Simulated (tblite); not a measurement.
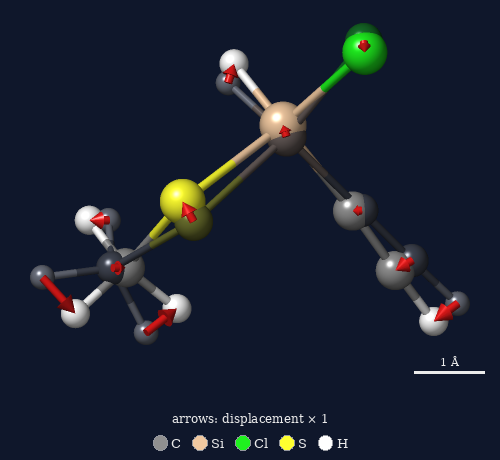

A relaxation of C$_{3}$H$_{5}$ClSSi. The starting structure is drawn faded, the final one solid; red arrows show the displacements, at their true length. The two geometries are superimposed by the best rigid fit.

A ball-and-stick model, seen at a tilt.

Computed with tblite, GFN2-xTB geometry optimisation, gas phase. 

**Which element moves most?**

Hydrogen: up to 0.70 Å, against 0.32 Å for sulfur.

**What did the optimiser do to the structure, and how much energy did it gain?**

The energy falls by 24.2 kJ/mol in 74 geometry steps. The atom that moves furthest after the best rigid fit is an H atom (0.70 Å). By element the largest moves are H 0.70 Å, S 0.32 Å, C 0.30 Å, Si 0.17 Å, Cl 0.17 Å. Near-neighbour distances that change, for instance: Cl–Si 2.095 → 2.008 Å, C–H 1.129 → 1.085 Å, C–Si 1.807 → 1.850 Å, C–C 1.220 → 1.203 Å. Among the angles between lasting bonds that change: S–C–H 113.3° → 106.6°, H–C–H 104.8° → 110.6°, Cl–Si–S 113.2° → 108.2°. Among other motions, groups turn about C–S by about 35°.

Run time: the GFN2-xTB geometry optimisation behind this (11 atoms in its input) needed 0.84 s of wall time on one thread of Arm Neoverse N1, with a peak memory of 0.18 GiB. The host was shared with other jobs, which can slow a run.
